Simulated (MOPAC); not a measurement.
# B3H3O3 (SMILES B1OBOBO1): PM6-D3H4

Aim: the adiabatic ionisation energy of B3H3O3 at PM6-D3H4, from 2 runs. 

The results are computed with MOPAC 23.2.5.

7 further runs of the same task are left out: 7 set aside as unsound or not needed.

## Step 1: Starting point

B3H3O3: 9 atoms, total charge 0, spin state singlet. As SMILES, `B1OBOBO1`. All atoms were displaced at random from a relaxed shape. The run starts from this shape.

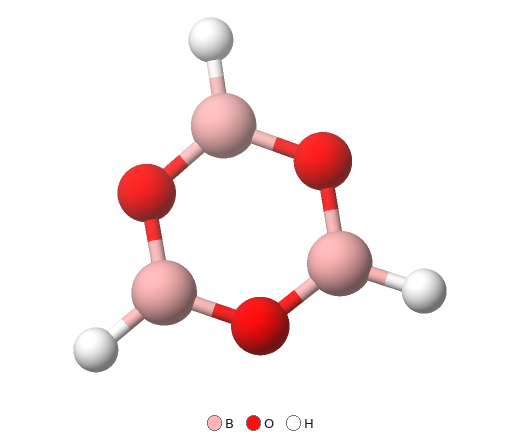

The structure, seen from a chosen angle (boron pink, oxygen red, hydrogen white).

## Step 2: A structure relaxation at PM6-D3H4

job.mop reads:

```
PM6-D3H4 BONDS EF CYCLES=300 GNORM=0.05 DISP MULLIK AUX(PRECISION=9) THREADS=1
PM6-D3H4 optimise

B 1.318768 1 0.143444 1 -0.424183 1
O 0.613440 1 -1.068803 1 -0.627346 1
B -0.713359 1 -1.169101 1 -0.202452 1
O -1.286286 1 -0.105159 1 0.408510 1
B -0.611861 1 1.057768 1 0.641419 1
O 0.675927 1 1.185211 1 0.190665 1
H 2.425329 1 0.210194 1 -0.786780 1
H -1.278918 1 -2.203167 1 -0.384080 1
H -1.147452 1 1.976884 1 1.180952 1
```

The run is started by

```bash
$ mopac job.mop
```

job.out:

```text
MOPAC v23.2.5
PM6-D3H4 CALCULATION RESULTS
[...]
 *  GNORM      - EXIT WHEN GRADIENT NORM DROPS BELOW 0.050
[...]
           Empirical Formula: H3 O3 B3  =     9 atoms
      MOLECULAR POINT GROUP   :   Cs
[...]
 CYCLE:     1 TIME:   0.004 TIME LEFT:  2.00D  GRAD.:    77.093 HEAT: -290.5480
[...]
 CYCLE:    21 TIME:   0.000 TIME LEFT:  2.00D  GRAD.:     0.045 HEAT: -292.7583
[...]
     SCF FIELD WAS ACHIEVED
[...]
                              SUM =       -292.75830 KCAL/MOL = FINAL HEAT OF FORMATION
          TOTAL ENERGY            =      -1088.58817 EV
          ELECTRONIC ENERGY       =      -3279.56997 EV
          CORE-CORE REPULSION     =       2190.98180 EV
          COSMO AREA              =        111.01 SQUARE ANGSTROMS
          COSMO VOLUME            =         98.00 CUBIC ANGSTROMS
          GRADIENT NORM           =          0.04479          =       0.01493 PER ATOM
          IONIZATION POTENTIAL    =         11.647179 EV
          HOMO LUMO ENERGIES (EV) =        -11.647  0.467
          NO. OF FILLED LEVELS    =         15
          MOLECULAR WEIGHT        =         83.4519         POINT GROUP:  D3h
[...]
                             CARTESIAN COORDINATES
   1    B        1.333564145     0.124064110    -0.437055726
   2    O        0.606137796    -1.036957622    -0.620137070
   3    B       -0.704413673    -1.195939349    -0.210311222
   4    O       -1.284494866    -0.108671854     0.415969050
   5    B       -0.630238150     1.088164150     0.640820087
   6    O        0.677123349     1.161660918     0.198013366
   7    H        2.444932109     0.223236745    -0.800423084
   8    H       -1.291253086    -2.197111227    -0.384136295
   9    H       -1.155097099     1.990547675     1.176790868
           Empirical Formula: H3 O3 B3  =     9 atoms
      MOLECULAR POINT GROUP   :   D3h
[...]
              NET ATOMIC CHARGES AND DIPOLE CONTRIBUTIONS
  ATOM NO.   TYPE          CHARGE      No. of ELECS.   s-Pop       p-Pop
    1          B           0.392186        2.6078     0.99247     1.61535
    2          O          -0.487033        6.4870     1.69107     4.79597
    3          B           0.392167        2.6078     0.99245     1.61538
    4          O          -0.487050        6.4871     1.69119     4.79586
    5          B           0.392187        2.6078     0.99247     1.61534
    6          O          -0.487084        6.4871     1.69105     4.79604
    7          H           0.094890        0.9051     0.90511
    8          H           0.094859        0.9051     0.90514
    9          H           0.094880        0.9051     0.90512
 DIPOLE           X         Y         Z       TOTAL
 POINT-CHG.     0.000     0.001    -0.002     0.002
 HYBRID         0.000    -0.000     0.001     0.001
 SUM            0.001     0.001    -0.001     0.001
[...]
 * JOB ENDED NORMALLY *
[...]
```

It took 0.06 s on 1 thread of Intel Xeon 6975P-C (Granite Rapids), shared host.

The path in brief:

| step | energy from the first frame kept (eV) | largest force (eV/Å) |
| --- | --- | --- |
| 0 | 0.0000 | 1.9408 |
| 1 | -0.0788 | 0.4209 |
| 2 | -0.0820 | 0.6678 |
| 3 | -0.0928 | 0.2647 |
| 4 | -0.0944 | 0.1203 |
| 5 | -0.0945 | 0.1913 |
| 6 | -0.0948 | 0.1521 |
| 7 | -0.0949 | 0.1692 |
| 8 | -0.0954 | 0.0670 |
| 9 | -0.0955 | 0.0458 |
| 10 | -0.0956 | 0.0167 |
| 11 | -0.0957 | 0.0175 |
| 12 | -0.0958 | 0.0187 |
| 13 | -0.0958 | 0.0147 |
| 14 | -0.0958 | 0.0105 |
| 15 | -0.0958 | 0.0074 |
| 16 | -0.0958 | 0.0059 |
| 17 | -0.0958 | 0.0045 |
| 18 | -0.0958 | 0.0042 |
| 19 | -0.0958 | 0.0022 |
| 20 | -0.0958 | 0.0011 |

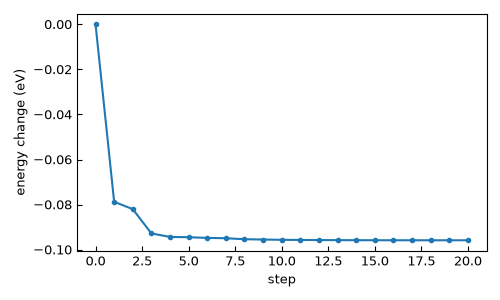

Energy along the run.

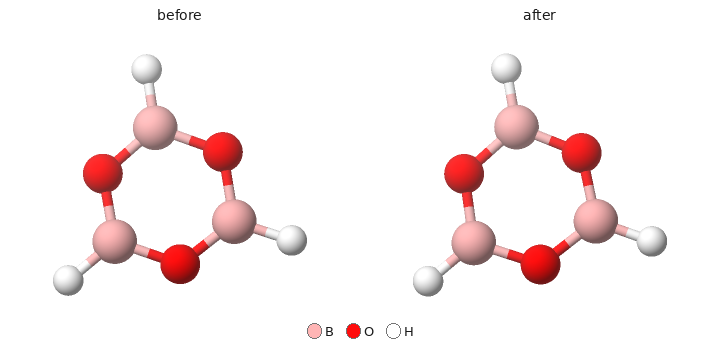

Before and after, at one scale.

After the run. Bond lengths: B1–O2 1.382 Å, O2–B3 1.382 Å, B3–O4 1.382 Å, O4–B5 1.382 Å, B1–O6 1.382 Å, B5–O6 1.382 Å, B1–H7 1.173 Å, B3–H8 1.173 Å, B5–H9 1.173 Å. Some angles: B1–O2–B3 123.8°, O2–B1–O6 116.2°, O2–B3–O4 116.2°, B3–O4–B5 123.8°, O4–B5–O6 116.2°, B1–O6–B5 123.8°, O2–B1–H7 121.9°, O6–B1–H7 121.9°, O2–B3–H8 121.9°, O4–B3–H8 121.9°.

## Step 3: The doublet cation: a geometry optimisation at PM6-D3H4

calc.mop reads:

```
PM6-D3H4 DISP UHF CHARGE=1 CYCLES=300 DOUBLET GNORM=0.05 AUX(PRECISION=6) T=10M THREADS=1
B3H3O3

B      1.333564 1     0.124064 1    -0.437056 1
O      0.606138 1    -1.036958 1    -0.620137 1
B     -0.704414 1    -1.195939 1    -0.210311 1
O     -1.284495 1    -0.108672 1     0.415969 1
B     -0.630238 1     1.088164 1     0.640820 1
O      0.677123 1     1.161661 1     0.198013 1
H      2.444932 1     0.223237 1    -0.800423 1
H     -1.291253 1    -2.197111 1    -0.384136 1
H     -1.155097 1     1.990548 1     1.176791 1
```

The run is started by

```bash
$ mopac calc.mop
```

calc.out, cut to the lines that bear on the results:

```text
MOPAC v23.2.5
PM6-D3H4 CALCULATION RESULTS
[...]
 *  GNORM      - EXIT WHEN GRADIENT NORM DROPS BELOW 0.050
[...]
           Empirical Formula: H3 O3 B3  =     9 atoms
      MOLECULAR POINT GROUP   :   D3h
[...]
 CYCLE:     1 TIME:   0.012 TIME LEFT: 10.00M  GRAD.:   100.642 HEAT: -28.55973
[...]
 CYCLE:    24 TIME:   0.000 TIME LEFT: 10.00M  GRAD.:     0.047 HEAT: -38.57424
[...]
     SCF FIELD WAS ACHIEVED
[...]
                              SUM =        -38.57424 KCAL/MOL = FINAL HEAT OF FORMATION
          TOTAL ENERGY            =      -1077.56557 EV
          ELECTRONIC ENERGY       =      -3264.34185 EV
          CORE-CORE REPULSION     =       2186.77628 EV
          COSMO AREA              =        110.87 SQUARE ANGSTROMS
          COSMO VOLUME            =         97.87 CUBIC ANGSTROMS
          GRADIENT NORM           =          0.04730          =       0.01577 PER ATOM
          IONIZATION POTENTIAL    =         17.119099 EV
          ALPHA SOMO LUMO (EV)    =        -17.119 -4.782
          BETA  SOMO LUMO (EV)    =        -17.366 -9.777
          NO. OF ALPHA ELECTRONS  =         15
          NO. OF BETA  ELECTRONS  =         14
          MOLECULAR WEIGHT        =         83.4519         POINT GROUP:  C2v
[...]
                             CARTESIAN COORDINATES
[...]
              NET ATOMIC CHARGES AND DIPOLE CONTRIBUTIONS
  ATOM NO.   TYPE          CHARGE      No. of ELECS.   s-Pop       p-Pop
    1          B           0.555062        2.4449     1.01764     1.42729
    2          O          -0.428481        6.4285     1.72372     4.70476
    3          B           0.609238        2.3908     0.86733     1.52343
    4          O          -0.428404        6.4284     1.72362     4.70478
    5          B           0.555107        2.4449     1.01761     1.42728
    6          O          -0.454281        6.4543     1.64459     4.80969
    7          H           0.146509        0.8535     0.85349
    8          H           0.298820        0.7012     0.70118
    9          H           0.146430        0.8536     0.85357
 DIPOLE           X         Y         Z       TOTAL
 POINT-CHG.    -0.639    -1.103    -0.192     1.289
 HYBRID        -0.432    -0.737    -0.127     0.864
 SUM           -1.071    -1.840    -0.319     2.152
[...]
                    (S**2)  =    0.766137
[...]
 * JOB ENDED NORMALLY *
[...]
```

Run time: 0.06 s. Hardware: 1 thread of Intel Xeon 6975P-C (Granite Rapids), shared host.

The path in brief:

| step | energy from the first frame kept (eV) | largest force (eV/Å) |
| --- | --- | --- |
| 0 | 0.0000 | 2.3590 |
| 1 | -0.1934 | 2.2254 |
| 2 | -0.2887 | 2.1502 |
| 3 | -0.3218 | 1.6815 |
| 4 | -0.3912 | 1.3515 |
| 5 | -0.4088 | 0.8865 |
| 6 | -0.4251 | 0.4631 |
| 7 | -0.4285 | 0.2961 |
| 8 | -0.4314 | 0.1455 |
| 9 | -0.4329 | 0.0712 |
| 10 | -0.4334 | 0.0454 |
| 11 | -0.4337 | 0.0473 |
| 12 | -0.4339 | 0.0320 |
| 13 | -0.4341 | 0.0301 |
| 14 | -0.4342 | 0.0158 |
| 15 | -0.4342 | 0.0097 |
| 16 | -0.4342 | 0.0060 |
| 17 | -0.4343 | 0.0066 |
| 18 | -0.4343 | 0.0054 |
| 19 | -0.4343 | 0.0038 |
| 20 | -0.4343 | 0.0019 |
| 21 | -0.4343 | 0.0017 |
| 22 | -0.4343 | 0.0013 |
| 23 | -0.4343 | 0.0010 |

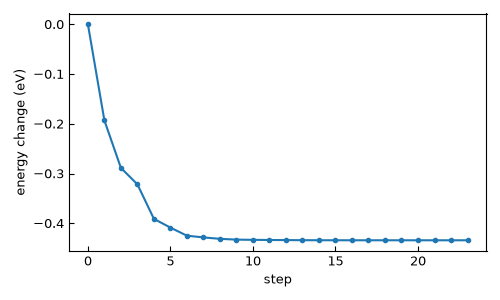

Energy along the run.

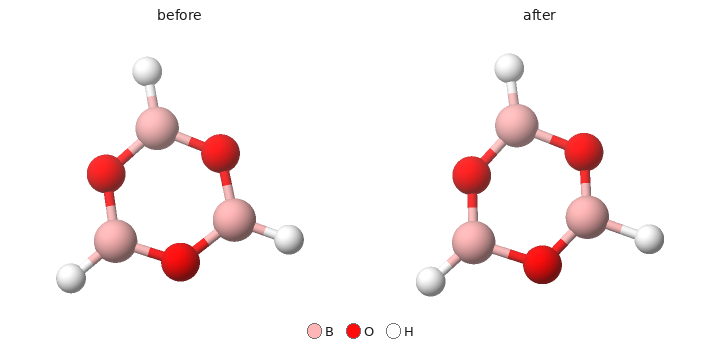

Before and after, at one scale.

After the run. Bond lengths: B1–O2 1.464 Å, O2–B3 1.323 Å, B3–O4 1.323 Å, O4–B5 1.464 Å, B1–O6 1.362 Å, B5–O6 1.362 Å, B1–H7 1.175 Å, B3–H8 1.332 Å, B5–H9 1.175 Å. Some angles: B1–O2–B3 115.0°, O2–B1–O6 110.0°, O2–B3–O4 133.7°, B3–O4–B5 115.0°, O4–B5–O6 110.0°, B1–O6–B5 136.2°, O2–B1–H7 119.5°, O6–B1–H7 130.5°, O2–B3–H8 113.0°, O4–B3–H8 113.3°.

## Step 4: Summary of results

Level: PM6-D3H4.

| quantity | value |
| --- | --- |
| run 1, PM6-D3H4: total energy at the end | -40.00488 Eh |
| run 1, PM6-D3H4: dipole moment | 0.00 D |
| run 1, PM6-D3H4: HOMO energy | -11.65 eV |
| run 1, PM6-D3H4: LUMO energy | 0.47 eV |
| run 1, PM6-D3H4: HOMO–LUMO gap | 12.11 eV |
| run 1, PM6-D3H4: dispersion energy | -1.87 kJ/mol |
| run 1, PM6-D3H4: heat of formation | -292.8 kcal/mol |
| doublet cation: total energy at the end | -39.59980 Eh |
| doublet cation: HOMO energy (over α and β) | -17.12 eV |
| doublet cation: LUMO energy (over α and β) | -9.78 eV |
| doublet cation: dispersion energy | -1.88 kJ/mol |
| doublet cation: heat of formation | -38.6 kcal/mol |
| doublet cation: ⟨S²⟩ | 0.766 |
| adiabatic ionisation energy (to the doublet cation, no zero-point term) | 11.022 eV |

**Reading.** The adiabatic ionisation energy (to the doublet cation, no zero-point term) is 11.02 eV (1064 kJ/mol). The optimisation (run 1, PM6-D3H4) took 20 steps and changed the energy by -0.096 eV. The optimisation (doublet cation) took 23 steps and changed the energy by -0.434 eV.
